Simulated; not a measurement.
**Molecular dynamics of C3H6BCl (part 1 of 5)**

The run: molecular dynamics of C3H6BCl. Method and program: RKS BHLYP/6-31G.

It belongs to a series of runs on one base structure; here: dynamics from the start. Figures and captions count atoms from 1; the log counts them from 0 in places.

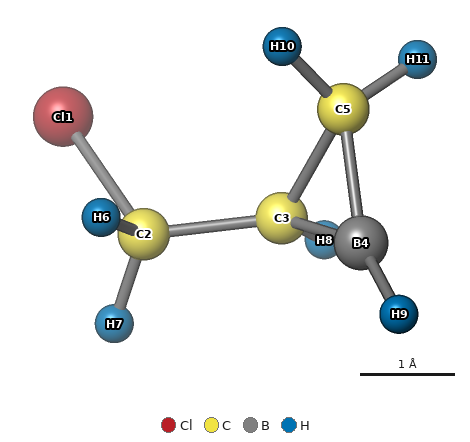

*The structure as given in the input (ball-and-stick view, seen at a tilt; atoms are numbered from 1 in the order of the input).*

Bond lengths as drawn: B–C 1.53 to 1.55 Å, B–H 1.17 Å, C–C 1.48 to 1.54 Å, C–Cl 1.90 Å and C–H 1.08 Å.

Input:
```yaml
crystal:
  periodic: [false, false, false]
  atoms:
    - { symbol: Cl, position_ang: [-1.264926, 2.368796, -0.134059] }
    - { symbol: C, position_ang: [-1.252873, 0.468288, -0.039337] }
    - { symbol: C, position_ang: [0.029838, -0.09888, -0.524211] }
    - { symbol: B, position_ang: [0.62994, -1.386069, 0.103003] }
    - { symbol: C, position_ang: [1.298695, -0.037704, 0.354657] }
    - { symbol: H, position_ang: [-1.452889, 0.267695, 1.004061] }
    - { symbol: H, position_ang: [-2.09841, 0.176655, -0.644076] }
    - { symbol: H, position_ang: [0.199725, 0.060844, -1.580173] }
    - { symbol: H, position_ang: [0.548097, -2.540728, 0.287157] }
    - { symbol: H, position_ang: [1.207078, 0.427121, 1.327793] }
    - { symbol: H, position_ang: [2.220924, 0.237083, -0.134316] }
basis:
  gaussian: { orbitals: "6-31G" }
hamiltonian:
  xc: { name: BHLYP }
md:
  timestep: 0.5
  n_steps: 195
  ensemble: nve
  temperature: 500.0
  initial_velocities: maxwell_boltzmann
  seed: 638900
scf:
  lower_state_search: "off"
```

Hardware: 1 thread of Intel Xeon @ 2.90GHz (Ice Lake), 12 GiB of memory available, shared host.

Launched with:
```bash
dft run input.yaml --threads 1 --pin off --max-ram 2048MiB --backend cpu --events-out ev --progress --plain --runs-dir out
```

Output:
```
Engine: dft, x86_64-unknown-linux-gnu
Functional definition: BHLYP
  parameter a = 0.5
  exchange = (1 - a)*b88_x + a*exact_x
  correlation = lyp_c
these checks for a lower state are left out or cut short: stability, starts, cluster_reference, orbital_swaps, neighbouring_geometries, increment
899 factors; integrals over basis functions are off by at most 1.9e-4 eV
mean field evaluation 1: about -16398.8763 eV, gradient 3.3e1 eV
mean field evaluation 2: about -16399.8335 eV, gradient 2.7e1 eV
mean field evaluation 4: about -16401.6470 eV, gradient 9.8e-1 eV
mean field evaluation 8: about -16401.6449 eV, gradient 9.1e-3 eV
mean field evaluation 16: about -16401.6449 eV, gradient 3.1e-6 eV
mean field -16401.64488657 eV, -602.7493321471 hartree, gradient 3.1e-6 eV, S^2 0.000000; 0 other end points of the search recorded, 0 dependent functions left out
the calculation of the forces begins
reference -16401.64503489 eV, -602.7493375979 hartree; 23, 23 occupied and 38, 38 virtual orbitals, 899 factors
md step     0: t =     0.00 fs  T =   500.0 K  F+E_penalty+E_count = -16401.64488657 eV  E_kin = 0.581670 eV  conserved = -16401.06321657 eV  (14 SCF iters)
these checks for a lower state are left out or cut short: stability, starts, cluster_reference, orbital_swaps, neighbouring_geometries, increment
899 factors; integrals over basis functions are off by at most 1.9e-4 eV
mean field -16401.62463424 eV, -602.7485878880 hartree, gradient 2.0e-6 eV, S^2 0.000000; 0 other end points of the search recorded, 0 dependent functions left out
the calculation of the forces begins
reference -16401.62478260 eV, -602.7485933401 hartree; 23, 23 occupied and 38, 38 virtual orbitals, 899 factors
md step     1: t =     0.50 fs  T =   483.1 K  F+E_penalty+E_count = -16401.62463424 eV  E_kin = 0.561993 eV  conserved = -16401.06264083 eV  (21 SCF iters)
[... from here on the SCF iterations and repeated set-up lines of each step are left out, up to the last step ...]
md step     2: t =     1.00 fs  T =   438.3 K  F+E_penalty+E_count = -16401.57147862 eV  E_kin = 0.509851 eV  conserved = -16401.06162802 eV  (20 SCF iters)
md step     3: t =     1.50 fs  T =   378.3 K  F+E_penalty+E_count = -16401.50065770 eV  E_kin = 0.440120 eV  conserved = -16401.06053755 eV  (20 SCF iters)
md step     4: t =     2.00 fs  T =   317.6 K  F+E_penalty+E_count = -16401.42906429 eV  E_kin = 0.369434 eV  conserved = -16401.05963003 eV  (20 SCF iters)
md step     5: t =     2.50 fs  T =   268.1 K  F+E_penalty+E_count = -16401.37098967 eV  E_kin = 0.311931 eV  conserved = -16401.05905851 eV  (20 SCF iters)
md step     6: t =     3.00 fs  T =   237.8 K  F+E_penalty+E_count = -16401.33551856 eV  E_kin = 0.276625 eV  conserved = -16401.05889348 eV  (20 SCF iters)
md step     7: t =     3.50 fs  T =   228.8 K  F+E_penalty+E_count = -16401.32527787 eV  E_kin = 0.266130 eV  conserved = -16401.05914752 eV  (20 SCF iters)
md step     8: t =     4.00 fs  T =   237.6 K  F+E_penalty+E_count = -16401.33621808 eV  E_kin = 0.276438 eV  conserved = -16401.05978036 eV  (20 SCF iters)
md step     9: t =     4.50 fs  T =   255.9 K  F+E_penalty+E_count = -16401.35836408 eV  E_kin = 0.297683 eV  conserved = -16401.06068076 eV  (20 SCF iters)
md step    10: t =     5.00 fs  T =   271.7 K  F+E_penalty+E_count = -16401.37777417 eV  E_kin = 0.316136 eV  conserved = -16401.06163793 eV  (20 SCF iters)
md step    11: t =     5.50 fs  T =   273.1 K  F+E_penalty+E_count = -16401.38007561 eV  E_kin = 0.317747 eV  conserved = -16401.06232848 eV  (20 SCF iters)
md step    12: t =     6.00 fs  T =   252.1 K  F+E_penalty+E_count = -16401.35561920 eV  E_kin = 0.293244 eV  conserved = -16401.06237489 eV  (20 SCF iters)
md step    13: t =     6.50 fs  T =   209.4 K  F+E_penalty+E_count = -16401.30515498 eV  E_kin = 0.243621 eV  conserved = -16401.06153349 eV  (20 SCF iters)
md step    14: t =     7.00 fs  T =   157.4 K  F+E_penalty+E_count = -16401.24307793 eV  E_kin = 0.183104 eV  conserved = -16401.05997370 eV  (20 SCF iters)
md step    15: t =     7.50 fs  T =   116.7 K  F+E_penalty+E_count = -16401.19422941 eV  E_kin = 0.135817 eV  conserved = -16401.05841233 eV  (20 SCF iters)
md step    16: t =     8.00 fs  T =   107.4 K  F+E_penalty+E_count = -16401.18274803 eV  E_kin = 0.124963 eV  conserved = -16401.05778515 eV  (21 SCF iters)
md step    17: t =     8.50 fs  T =   137.2 K  F+E_penalty+E_count = -16401.21816685 eV  E_kin = 0.159626 eV  conserved = -16401.05854049 eV  (20 SCF iters)
md step    18: t =     9.00 fs  T =   196.6 K  F+E_penalty+E_count = -16401.28890302 eV  E_kin = 0.228666 eV  conserved = -16401.06023708 eV  (20 SCF iters)
md step    19: t =     9.50 fs  T =   263.7 K  F+E_penalty+E_count = -16401.36873326 eV  E_kin = 0.306810 eV  conserved = -16401.06192297 eV  (19 SCF iters)
md step    20: t =    10.00 fs  T =   316.4 K  F+E_penalty+E_count = -16401.43093834 eV  E_kin = 0.368081 eV  conserved = -16401.06285728 eV  (19 SCF iters)
md step    21: t =    10.50 fs  T =   341.2 K  F+E_penalty+E_count = -16401.45977946 eV  E_kin = 0.396918 eV  conserved = -16401.06286098 eV  (19 SCF iters)
md step    22: t =    11.00 fs  T =   336.7 K  F+E_penalty+E_count = -16401.45382854 eV  E_kin = 0.391648 eV  conserved = -16401.06218055 eV  (19 SCF iters)
md step    23: t =    11.50 fs  T =   310.7 K  F+E_penalty+E_count = -16401.42268316 eV  E_kin = 0.361487 eV  conserved = -16401.06119620 eV  (19 SCF iters)
md step    24: t =    12.00 fs  T =   275.9 K  F+E_penalty+E_count = -16401.38124784 eV  E_kin = 0.321018 eV  conserved = -16401.06023029 eV  (20 SCF iters)
md step    25: t =    12.50 fs  T =   245.1 K  F+E_penalty+E_count = -16401.34458938 eV  E_kin = 0.285096 eV  conserved = -16401.05949359 eV  (20 SCF iters)
md step    26: t =    13.00 fs  T =   228.0 K  F+E_penalty+E_count = -16401.32440006 eV  E_kin = 0.265297 eV  conserved = -16401.05910280 eV  (20 SCF iters)
md step    27: t =    13.50 fs  T =   230.2 K  F+E_penalty+E_count = -16401.32694595 eV  E_kin = 0.267834 eV  conserved = -16401.05911228 eV  (20 SCF iters)
md step    28: t =    14.00 fs  T =   251.5 K  F+E_penalty+E_count = -16401.35209510 eV  E_kin = 0.292565 eV  conserved = -16401.05953030 eV  (20 SCF iters)
md step    29: t =    14.50 fs  T =   286.2 K  F+E_penalty+E_count = -16401.39321322 eV  E_kin = 0.332904 eV  conserved = -16401.06030910 eV  (19 SCF iters)
md step    30: t =    15.00 fs  T =   323.8 K  F+E_penalty+E_count = -16401.43806394 eV  E_kin = 0.376747 eV  conserved = -16401.06131693 eV  (19 SCF iters)
md step    31: t =    15.50 fs  T =   351.4 K  F+E_penalty+E_count = -16401.47111934 eV  E_kin = 0.408817 eV  conserved = -16401.06230281 eV  (19 SCF iters)
md step    32: t =    16.00 fs  T =   356.6 K  F+E_penalty+E_count = -16401.47769492 eV  E_kin = 0.414795 eV  conserved = -16401.06289982 eV  (19 SCF iters)
md step    33: t =    16.50 fs  T =   332.6 K  F+E_penalty+E_count = -16401.44970002 eV  E_kin = 0.386976 eV  conserved = -16401.06272374 eV  (19 SCF iters)
md step    34: t =    17.00 fs  T =   283.4 K  F+E_penalty+E_count = -16401.39131422 eV  E_kin = 0.329708 eV  conserved = -16401.06160610 eV  (19 SCF iters)
md step    35: t =    17.50 fs  T =   224.5 K  F+E_penalty+E_count = -16401.32100565 eV  E_kin = 0.261131 eV  conserved = -16401.05987472 eV  (20 SCF iters)
md step    36: t =    18.00 fs  T =   178.5 K  F+E_penalty+E_count = -16401.26598694 eV  E_kin = 0.207603 eV  conserved = -16401.05838427 eV  (20 SCF iters)
md step    37: t =    18.50 fs  T =   164.3 K  F+E_penalty+E_count = -16401.24916290 eV  E_kin = 0.191130 eV  conserved = -16401.05803319 eV  (20 SCF iters)
md step    38: t =    19.00 fs  T =   186.4 K  F+E_penalty+E_count = -16401.27587497 eV  E_kin = 0.216831 eV  conserved = -16401.05904392 eV  (20 SCF iters)
md step    39: t =    19.50 fs  T =   232.0 K  F+E_penalty+E_count = -16401.33068000 eV  E_kin = 0.269923 eV  conserved = -16401.06075656 eV  (20 SCF iters)
md step    40: t =    20.00 fs  T =   279.2 K  F+E_penalty+E_count = -16401.38700154 eV  E_kin = 0.324803 eV  conserved = -16401.06219848 eV  (20 SCF iters)
md step    41: t =    20.50 fs  T =   308.5 K  F+E_penalty+E_count = -16401.42167460 eV  E_kin = 0.358896 eV  conserved = -16401.06277878 eV  (20 SCF iters)
md step    42: t =    21.00 fs  T =   311.0 K  F+E_penalty+E_count = -16401.42431089 eV  E_kin = 0.361826 eV  conserved = -16401.06248476 eV  (20 SCF iters)
md step    43: t =    21.50 fs  T =   289.2 K  F+E_penalty+E_count = -16401.39813552 eV  E_kin = 0.336488 eV  conserved = -16401.06164752 eV  (20 SCF iters)
md step    44: t =    22.00 fs  T =   253.3 K  F+E_penalty+E_count = -16401.35531304 eV  E_kin = 0.294661 eV  conserved = -16401.06065191 eV  (20 SCF iters)
md step    45: t =    22.50 fs  T =   216.0 K  F+E_penalty+E_count = -16401.31104366 eV  E_kin = 0.251258 eV  conserved = -16401.05978612 eV  (20 SCF iters)
md step    46: t =    23.00 fs  T =   188.8 K  F+E_penalty+E_count = -16401.27888242 eV  E_kin = 0.219662 eV  conserved = -16401.05921997 eV  (20 SCF iters)
md step    47: t =    23.50 fs  T =   179.5 K  F+E_penalty+E_count = -16401.26782450 eV  E_kin = 0.208788 eV  conserved = -16401.05903613 eV  (21 SCF iters)
md step    48: t =    24.00 fs  T =   190.5 K  F+E_penalty+E_count = -16401.28081981 eV  E_kin = 0.221561 eV  conserved = -16401.05925930 eV  (20 SCF iters)
md step    49: t =    24.50 fs  T =   218.7 K  F+E_penalty+E_count = -16401.31432046 eV  E_kin = 0.254456 eV  conserved = -16401.05986400 eV  (20 SCF iters)
md step    50: t =    25.00 fs  T =   256.2 K  F+E_penalty+E_count = -16401.35875471 eV  E_kin = 0.297997 eV  conserved = -16401.06075797 eV  (20 SCF iters)
md step    51: t =    25.50 fs  T =   290.9 K  F+E_penalty+E_count = -16401.40015800 eV  E_kin = 0.338406 eV  conserved = -16401.06175189 eV  (20 SCF iters)
md step    52: t =    26.00 fs  T =   310.1 K  F+E_penalty+E_count = -16401.42334935 eV  E_kin = 0.360804 eV  conserved = -16401.06254498 eV  (20 SCF iters)
md step    53: t =    26.50 fs  T =   304.3 K  F+E_penalty+E_count = -16401.41675242 eV  E_kin = 0.353981 eV  conserved = -16401.06277189 eV  (20 SCF iters)
md step    54: t =    27.00 fs  T =   271.5 K  F+E_penalty+E_count = -16401.37795755 eV  E_kin = 0.315793 eV  conserved = -16401.06216408 eV  (20 SCF iters)
md step    55: t =    27.50 fs  T =   220.6 K  F+E_penalty+E_count = -16401.31747139 eV  E_kin = 0.256671 eV  conserved = -16401.06080065 eV  (20 SCF iters)
md step    56: t =    28.00 fs  T =   170.0 K  F+E_penalty+E_count = -16401.25700704 eV  E_kin = 0.197748 eV  conserved = -16401.05925867 eV  (20 SCF iters)
md step    57: t =    28.50 fs  T =   139.3 K  F+E_penalty+E_count = -16401.22044768 eV  E_kin = 0.162062 eV  conserved = -16401.05838522 eV  (21 SCF iters)
md step    58: t =    29.00 fs  T =   139.7 K  F+E_penalty+E_count = -16401.22117738 eV  E_kin = 0.162480 eV  conserved = -16401.05869717 eV  (20 SCF iters)
md step    59: t =    29.50 fs  T =   167.2 K  F+E_penalty+E_count = -16401.25448439 eV  E_kin = 0.194540 eV  conserved = -16401.05994410 eV  (20 SCF iters)
md step    60: t =    30.00 fs  T =   206.2 K  F+E_penalty+E_count = -16401.30117659 eV  E_kin = 0.239841 eV  conserved = -16401.06133524 eV  (20 SCF iters)
md step    61: t =    30.50 fs  T =   238.2 K  F+E_penalty+E_count = -16401.33924020 eV  E_kin = 0.277067 eV  conserved = -16401.06217370 eV  (20 SCF iters)
md step    62: t =    31.00 fs  T =   251.3 K  F+E_penalty+E_count = -16401.35453103 eV  E_kin = 0.292291 eV  conserved = -16401.06224010 eV  (20 SCF iters)
md step    63: t =    31.50 fs  T =   243.2 K  F+E_penalty+E_count = -16401.34465241 eV  E_kin = 0.282935 eV  conserved = -16401.06171724 eV  (20 SCF iters)
md step    64: t =    32.00 fs  T =   219.8 K  F+E_penalty+E_count = -16401.31666752 eV  E_kin = 0.255742 eV  conserved = -16401.06092547 eV  (20 SCF iters)
md step    65: t =    32.50 fs  T =   191.0 K  F+E_penalty+E_count = -16401.28235694 eV  E_kin = 0.222220 eV  conserved = -16401.06013732 eV  (20 SCF iters)
md step    66: t =    33.00 fs  T =   167.1 K  F+E_penalty+E_count = -16401.25389528 eV  E_kin = 0.194369 eV  conserved = -16401.05952652 eV  (20 SCF iters)
md step    67: t =    33.50 fs  T =   156.2 K  F+E_penalty+E_count = -16401.24091585 eV  E_kin = 0.181726 eV  conserved = -16401.05918963 eV  (20 SCF iters)
md step    68: t =    34.00 fs  T =   163.0 K  F+E_penalty+E_count = -16401.24879083 eV  E_kin = 0.189615 eV  conserved = -16401.05917614 eV  (20 SCF iters)
md step    69: t =    34.50 fs  T =   187.6 K  F+E_penalty+E_count = -16401.27774253 eV  E_kin = 0.218243 eV  conserved = -16401.05949912 eV  (20 SCF iters)
md step    70: t =    35.00 fs  T =   225.7 K  F+E_penalty+E_count = -16401.32264014 eV  E_kin = 0.262515 eV  conserved = -16401.06012466 eV  (20 SCF iters)
md step    71: t =    35.50 fs  T =   268.8 K  F+E_penalty+E_count = -16401.37363569 eV  E_kin = 0.312688 eV  conserved = -16401.06094757 eV  (19 SCF iters)
md step    72: t =    36.00 fs  T =   306.2 K  F+E_penalty+E_count = -16401.41796921 eV  E_kin = 0.356199 eV  conserved = -16401.06177033 eV  (18 SCF iters)
md step    73: t =    36.50 fs  T =   327.4 K  F+E_penalty+E_count = -16401.44319170 eV  E_kin = 0.380879 eV  conserved = -16401.06231240 eV  (19 SCF iters)
md step    74: t =    37.00 fs  T =   326.0 K  F+E_penalty+E_count = -16401.44154639 eV  E_kin = 0.379259 eV  conserved = -16401.06228780 eV  (19 SCF iters)
md step    75: t =    37.50 fs  T =   303.1 K  F+E_penalty+E_count = -16401.41420572 eV  E_kin = 0.352635 eV  conserved = -16401.06157091 eV  (20 SCF iters)
md step    76: t =    38.00 fs  T =   268.6 K  F+E_penalty+E_count = -16401.37284873 eV  E_kin = 0.312468 eV  conserved = -16401.06038121 eV  (20 SCF iters)
md step    77: t =    38.50 fs  T =   237.8 K  F+E_penalty+E_count = -16401.33599032 eV  E_kin = 0.276688 eV  conserved = -16401.05930188 eV  (20 SCF iters)
md step    78: t =    39.00 fs  T =   224.5 K  F+E_penalty+E_count = -16401.32011062 eV  E_kin = 0.261145 eV  conserved = -16401.05896583 eV  (20 SCF iters)
md step    79: t =    39.50 fs  T =   232.7 K  F+E_penalty+E_count = -16401.33033610 eV  E_kin = 0.270764 eV  conserved = -16401.05957239 eV  (20 SCF iters)
md step    80: t =    40.00 fs  T =   255.2 K  F+E_penalty+E_count = -16401.35754860 eV  E_kin = 0.296838 eV  conserved = -16401.06071053 eV  (20 SCF iters)
md step    81: t =    40.50 fs  T =   277.4 K  F+E_penalty+E_count = -16401.38436317 eV  E_kin = 0.322659 eV  conserved = -16401.06170426 eV  (20 SCF iters)
md step    82: t =    41.00 fs  T =   286.3 K  F+E_penalty+E_count = -16401.39512805 eV  E_kin = 0.333022 eV  conserved = -16401.06210648 eV  (20 SCF iters)
md step    83: t =    41.50 fs  T =   275.9 K  F+E_penalty+E_count = -16401.38286669 eV  E_kin = 0.320984 eV  conserved = -16401.06188235 eV  (20 SCF iters)
md step    84: t =    42.00 fs  T =   248.4 K  F+E_penalty+E_count = -16401.35022768 eV  E_kin = 0.288967 eV  conserved = -16401.06126060 eV  (20 SCF iters)
md step    85: t =    42.50 fs  T =   211.3 K  F+E_penalty+E_count = -16401.30630488 eV  E_kin = 0.245792 eV  conserved = -16401.06051311 eV  (20 SCF iters)
md step    86: t =    43.00 fs  T =   174.2 K  F+E_penalty+E_count = -16401.26250779 eV  E_kin = 0.202667 eV  conserved = -16401.05984047 eV  (20 SCF iters)
md step    87: t =    43.50 fs  T =   146.1 K  F+E_penalty+E_count = -16401.22931409 eV  E_kin = 0.169948 eV  conserved = -16401.05936620 eV  (21 SCF iters)
md step    88: t =    44.00 fs  T =   133.2 K  F+E_penalty+E_count = -16401.21416305 eV  E_kin = 0.154996 eV  conserved = -16401.05916721 eV  (21 SCF iters)
md step    89: t =    44.50 fs  T =   138.3 K  F+E_penalty+E_count = -16401.22013467 eV  E_kin = 0.160845 eV  conserved = -16401.05928927 eV  (20 SCF iters)
md step    90: t =    45.00 fs  T =   159.4 K  F+E_penalty+E_count = -16401.24521686 eV  E_kin = 0.185480 eV  conserved = -16401.05973659 eV  (20 SCF iters)
md step    91: t =    45.50 fs  T =   190.7 K  F+E_penalty+E_count = -16401.28232848 eV  E_kin = 0.221886 eV  conserved = -16401.06044247 eV  (20 SCF iters)
md step    92: t =    46.00 fs  T =   222.9 K  F+E_penalty+E_count = -16401.32050889 eV  E_kin = 0.259266 eV  conserved = -16401.06124288 eV  (20 SCF iters)
md step    93: t =    46.50 fs  T =   245.6 K  F+E_penalty+E_count = -16401.34763266 eV  E_kin = 0.285759 eV  conserved = -16401.06187375 eV  (20 SCF iters)
md step    94: t =    47.00 fs  T =   251.5 K  F+E_penalty+E_count = -16401.35456450 eV  E_kin = 0.292530 eV  conserved = -16401.06203444 eV  (20 SCF iters)
md step    95: t =    47.50 fs  T =   239.1 K  F+E_penalty+E_count = -16401.33967245 eV  E_kin = 0.278133 eV  conserved = -16401.06153935 eV  (20 SCF iters)
md step    96: t =    48.00 fs  T =   215.6 K  F+E_penalty+E_count = -16401.31135163 eV  E_kin = 0.250840 eV  conserved = -16401.06051157 eV  (20 SCF iters)
md step    97: t =    48.50 fs  T =   194.6 K  F+E_penalty+E_count = -16401.28579140 eV  E_kin = 0.226341 eV  conserved = -16401.05945017 eV  (20 SCF iters)
md step    98: t =    49.00 fs  T =   189.4 K  F+E_penalty+E_count = -16401.27929917 eV  E_kin = 0.220314 eV  conserved = -16401.05898559 eV  (20 SCF iters)
md step    99: t =    49.50 fs  T =   205.9 K  F+E_penalty+E_count = -16401.29896678 eV  E_kin = 0.239551 eV  conserved = -16401.05941606 eV  (20 SCF iters)
md step   100: t =    50.00 fs  T =   238.9 K  F+E_penalty+E_count = -16401.33833717 eV  E_kin = 0.277882 eV  conserved = -16401.06045519 eV  (20 SCF iters)
md step   101: t =    50.50 fs  T =   275.2 K  F+E_penalty+E_count = -16401.38157899 eV  E_kin = 0.320099 eV  conserved = -16401.06147973 eV  (20 SCF iters)
md step   102: t =    51.00 fs  T =   301.4 K  F+E_penalty+E_count = -16401.41267747 eV  E_kin = 0.350669 eV  conserved = -16401.06200880 eV  (20 SCF iters)
md step   103: t =    51.50 fs  T =   310.2 K  F+E_penalty+E_count = -16401.42279681 eV  E_kin = 0.360848 eV  conserved = -16401.06194879 eV  (20 SCF iters)
md step   104: t =    52.00 fs  T =   301.4 K  F+E_penalty+E_count = -16401.41207513 eV  E_kin = 0.350585 eV  conserved = -16401.06149045 eV  (20 SCF iters)
md step   105: t =    52.50 fs  T =   280.4 K  F+E_penalty+E_count = -16401.38705478 eV  E_kin = 0.326171 eV  conserved = -16401.06088371 eV  (20 SCF iters)
md step   106: t =    53.00 fs  T =   255.0 K  F+E_penalty+E_count = -16401.35694276 eV  E_kin = 0.296639 eV  conserved = -16401.06030412 eV  (20 SCF iters)
md step   107: t =    53.50 fs  T =   232.9 K  F+E_penalty+E_count = -16401.33077982 eV  E_kin = 0.270934 eV  conserved = -16401.05984563 eV  (20 SCF iters)
md step   108: t =    54.00 fs  T =   220.2 K  F+E_penalty+E_count = -16401.31578403 eV  E_kin = 0.256217 eV  conserved = -16401.05956740 eV  (20 SCF iters)
md step   109: t =    54.50 fs  T =   220.7 K  F+E_penalty+E_count = -16401.31628783 eV  E_kin = 0.256766 eV  conserved = -16401.05952218 eV  (20 SCF iters)
```

Run time: the BHLYP/6-31G dynamics run behind this (11 atoms in its input) took 11 min on one thread of Intel Xeon Platinum 8375C (Ice Lake). The machine was shared with other jobs. The program was a development build.
